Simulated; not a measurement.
**C2H4AlCl (SMILES C=[CH][AlH][Cl]) at HF/3-21G**

What is the electronic atomisation energy of C2H4AlCl at HF/3-21G? 

Program for the calculation: unnamed code.

55 further runs of the same task are left out: 55 set aside as unsound or not needed. Runs told in other sessions of the task aren't counted.

## Step 1: Starting point

C2H4AlCl: 8 atoms, total charge 0, spin state singlet. As SMILES, `C=[CH][AlH][Cl]`. The coordinates come from a PBE0-D4/def2-TZVP relaxation. This is one conformer, not always the lowest.

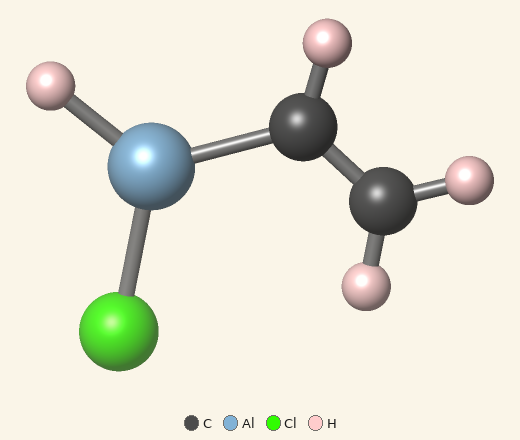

Viewed from a chosen angle; carbon dark grey, aluminium light blue, chlorine green, hydrogen pink.

## Step 2: The energy at HF/3-21G

Input file molecule.yaml:

```yaml
crystal:
  periodic: [false, false, false]
  atoms:
    - {symbol: C, position_ang: [-0.360500, 1.303800, -0.310600]}
    - {symbol: C, position_ang: [0.455600, 0.478900, 0.350300]}
    - {symbol: Al, position_ang: [0.279600, -1.437300, 0.212700]}
    - {symbol: Cl, position_ang: [-1.264200, -2.156100, -1.022900]}
    - {symbol: H, position_ang: [-1.156200, 0.930300, -0.951000]}
    - {symbol: H, position_ang: [-0.276800, 2.387000, -0.246600]}
    - {symbol: H, position_ang: [1.226800, 0.936000, 0.970800]}
    - {symbol: H, position_ang: [1.187800, -2.499800, 0.941600]}
basis:
  gaussian: {orbitals: 3-21G.json}
output: {orbitals: {seedname: orbitals}}
hamiltonian: {xc: hf}
accuracy: high
```

The basis set 3-21G is read from a file made from the Basis Set Exchange's data (not shown).

Started as:

```bash
dft run molecule.yaml --threads 1 --pin off --max-ram 3480MiB --events-out events.jsonl --progress --plain --runs-dir runs
```

Log:

```text
Warning: RAYON_NUM_THREADS=1 ignored (pool sized by the plan → 1); use --threads N
Functional definition: HF
  name "HF"
  exchange = exact_x
  correlation = 0
1212 factors; integrals over basis functions are off by at most 8.6e-9 eV
mean field evaluation 1: about -21102.6434 eV, gradient 2.1e1 eV
mean field evaluation 2: about -21102.8562 eV, gradient 2.1e1 eV
mean field evaluation 4: about -21104.2625 eV, gradient 1.9e0 eV
mean field evaluation 8: about -21104.2807 eV, gradient 1.3e-1 eV
mean field evaluation 16: about -21104.2807 eV, gradient 2.8e-8 eV
mean field -21104.28074880 eV, -775.5680125232 hartree, gradient 2.8e-8 eV, S^2 0.000000; 0 other end points of the search recorded, 0 dependent functions left out
reference -21104.28074880 eV, -775.5680125232 hartree; 23, 23 occupied and 29, 29 virtual orbitals, 1212 factors
Total energy: -21104.28074880 eV, -775.5680125232 hartree
```

It took 1.2 s on 1 thread of Arm Neoverse N1, shared host; peak memory 0.12 GiB.

## Step 3: The Al atom at the same level

Input file molecule.yaml:

```yaml
crystal:
  periodic: [false, false, false]
  atoms:
    - {symbol: Al, position_ang: [0.000000, 0.000000, 0.000000]}
basis:
  gaussian: {orbitals: 3-21G.json}
magnetization: {spin_polarized: true, initial_magnetization: 1}
hamiltonian: {xc: hf}
accuracy: high
```

The basis set 3-21G is read from a file made from the Basis Set Exchange's data (not shown).

Run the same way, it converges to -240.55105 Eh (log not shown).

## Step 4: The C atom at the same level

Input file in.yaml:

```yaml
crystal:
  periodic: [false, false, false]
  atoms:
    - {symbol: C, position_ang: [0.000000, 0.000000, 0.000000]}
basis:
  gaussian: {orbitals: 3-21G.json}
accuracy: high
hamiltonian: {xc: hf}
magnetization: {spin_polarized: true, initial_magnetization: 2}
```

The basis set 3-21G is read from a file made from the Basis Set Exchange's data (not shown).

Run the same way, it converges to -37.48107 Eh (log not shown).

## Step 5: The Cl atom, same level

Input file input.yaml:

```yaml
crystal:
  periodic: [false, false, false]
  atoms:
    - {symbol: Cl, position_ang: [0.000000, 0.000000, 0.000000]}
basis:
  gaussian:
    orbitals: 3-21G.json
total_charge: 0
magnetization:
  spin_polarized: true
  initial_magnetization: 1
hamiltonian:
  xc: hf
accuracy: high
```

The basis set 3-21G is read from a file made from the Basis Set Exchange's data (not shown).

Run the same way, it converges to -457.27655 Eh (log not shown).

## Step 6: The H atom, same level

Input file in.yaml:

```yaml
crystal:
  periodic: [false, false, false]
  atoms:
    - {symbol: H, position_ang: [0.000000, 0.000000, 0.000000]}
basis:
  gaussian: {orbitals: 3-21G.json}
magnetization: {spin_polarized: true, initial_magnetization: 1}
hamiltonian: {xc: hf}
accuracy: high
```

The basis set 3-21G is read from a file made from the Basis Set Exchange's data (not shown).

Run the same way, it converges to -0.49620 Eh (log not shown).

## Step 7: What came out

At HF/3-21G:

| quantity | value |
| --- | --- |
| molecule: total energy | -775.56801 Eh |
| molecule: HOMO energy | -10.74 eV |
| molecule: LUMO energy | 1.18 eV |
| molecule: HOMO–LUMO gap | 11.91 eV |
| Al atom: total energy | -240.55105 Eh |
| Al atom: ⟨S²⟩ | 0.750 |
| C atom: total energy | -37.48107 Eh |
| C atom: ⟨S²⟩ | 2.001 |
| Cl atom: total energy | -457.27655 Eh |
| Cl atom: ⟨S²⟩ | 0.750 |
| H atom: total energy | -0.49620 Eh |
| H atom: ⟨S²⟩ | 0.750 |
| electronic atomisation energy | 21.592 eV |

Taking the molecule apart into free atoms costs 21.59 eV (2083 kJ/mol), before zero-point energy and without spin-orbit coupling. Hartree–Fock lacks the correlation of the bonding pairs, which as a rule makes this value much too low; in minimal bases other errors can mask that. The basis has no polarisation functions, which makes bonds too weak.
